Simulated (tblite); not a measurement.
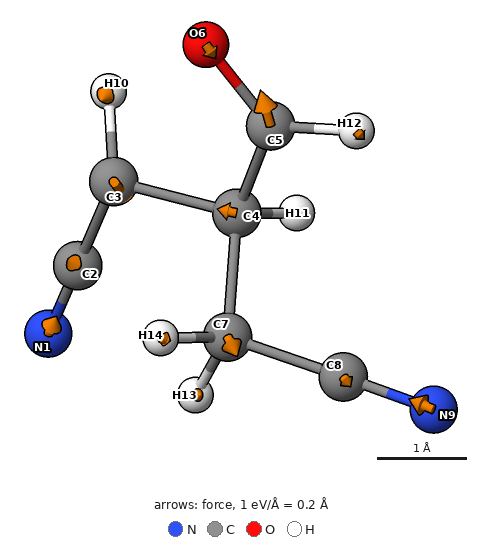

Starting geometry of C6H5N2O (multiplicity 2) with the computed forces as orange arrows. The picture is a ball-and-stick view, seen from a free direction.

All numbers below come from tblite, GFN2-xTB geometry optimisation, gas phase. 

Question: Is this structure relaxed? If not, where do the atoms go?

Answer: It isn't relaxed: the largest force vector, on C3, is 4.31 eV/Å. The final displacements have little in common with the starting forces (cosine between the two patterns 0.19). H12 moves most after the best rigid fit: 2.14 Å. Largest moves by element: H 2.14 Å, N 1.99 Å, C 0.81 Å, O 0.79 Å. Some distances before and after: C2–C3 1.459 → 1.369 Å, C4–C5 1.482 → 1.538 Å, C3–H10 1.116 → 1.079 Å, C3–C4 1.511 → 1.478 Å. Bond angles that change, for instance: C2–C3–C4 108.7° → 121.8°, C2–C3–H10 107.0° → 118.5°, C3–C4–C5 107.2° → 98.7°. Among other motions, groups turn about C4–C5 by about 95°. The energy falls by 23.5 kcal/mol in 185 geometry steps. The run took 0.94 s on 1 thread of Arm Neoverse V2, on a shared host.
